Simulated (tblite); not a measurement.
**Frequency calculation of C₈H₉**

System: C₈H₉, multiplicity 2.
Method: GFN2-xTB harmonic vibrations, gas phase (tblite 0.8.0).

It belongs to a series of runs on one base structure; here: H removed from sp2 C.

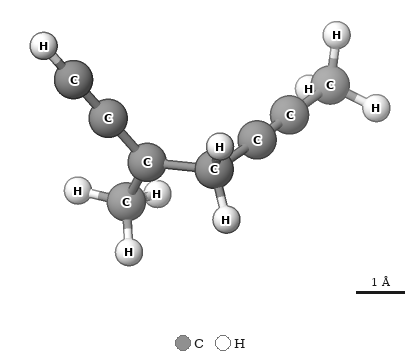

**Figure 1.** The input geometry (ball-and-stick view, seen at a tilt).

### Input file
```
{"job": {"kind": "ir", "xc": "GFN2-xTB", "basis": "xTB"}, "charge": 0, "multiplicity": 2}
C      2.884679     1.894684    -0.247601
C      2.170239     0.910942    -0.297641
C      1.377266    -0.194962    -0.383115
C      1.521250    -1.330041     0.569446
C      0.276116    -0.258068    -1.400815
C     -1.004521    -0.030744    -0.743723
C     -2.020317     0.160258    -0.136930
C     -3.267126     0.391074     0.561664
H      3.495267     2.744624    -0.189212
H      0.584524    -1.488588     1.109311
H      2.315900    -1.139762     1.286426
H      1.745259    -2.256566     0.033797
H      0.423542     0.503096    -2.171957
H      0.256276    -1.246656    -1.875542
H     -3.192979     0.024428     1.585514
H     -4.082186    -0.129222     0.058678
H     -3.490187     1.457532     0.584746
```

The first line tells a small driver script what to run in tblite; the rest is the geometry in Å.

Run on 1 CPU thread, shared host.

Command:
```bash
OMP_NUM_THREADS=1 python <driver script> task.json out
```

### The program's output
```
mode    cm-1     km/mol
  1     -34.4      0.00
  2      23.0      0.09
  3      78.6      0.64
  4      85.0      0.52
  5     147.1      0.23
  6     207.0      2.61
  7     220.1      2.88
  8     263.4      1.16
  9     294.4      0.13
 10     317.9      1.94
 11     337.2      7.91
 12     425.5      7.18
 13     475.5      3.48
 14     510.7      3.79
 15     657.3     18.47
 16     762.3      1.17
 17     805.7      1.81
 18     908.4      0.89
 19     997.0      6.13
 20    1001.3      5.02
 21    1027.1      7.52
 22    1027.4      7.81
 23    1134.0      4.19
 24    1196.5     32.69
 25    1229.6     21.24
 26    1265.2      6.36
 27    1365.2     20.68
 28    1391.7      1.14
 29    1393.2      2.33
 30    1430.9      0.61
 31    1459.5      4.18
 32    1460.5      4.87
 33    1465.3      5.02
 34    1481.2      2.03
 35    2114.2      1.68
 36    2411.5      2.26
 37    2904.5     38.02
 38    2944.0     31.60
 39    2959.1     27.24
 40    2972.0     35.16
 41    2998.5     28.74
 42    3000.3     28.67
 43    3008.6     36.75
 44    3047.4     26.68
 45    3395.5      3.51
```

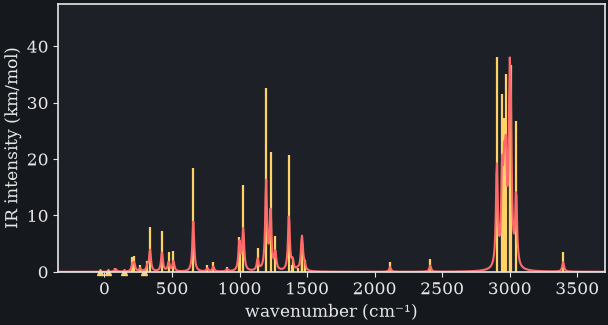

**Figure 2.** Harmonic infrared spectrum, unscaled: sticks (degenerate modes added up, dark ones marked on the axis) with a Lorentzian envelope of 16 cm⁻¹ full width, scaled to the tallest stick; imaginary modes are drawn at negative wavenumbers. 45 modes from 34i to 3396 cm⁻¹, 1 imaginary beyond 8i (34i cm⁻¹): not a clean minimum; so soft a mode can be a shallow saddle, an incomplete relaxation or noise of the force constants. The strongest line is at 2904 cm⁻¹ (38 km/mol).

### Key numbers

```tsv
quantity	value
outcome	converged
total energy	−585.8942 eV
zero-point energy	83.7740 kcal/mol
peak memory	0.18 GiB
```

Run time: the GFN2-xTB harmonic vibrations run behind this (17 atoms in its input) took 0.43 s on one thread of Arm Neoverse V2. The machine was shared with other jobs, which can slow a run.
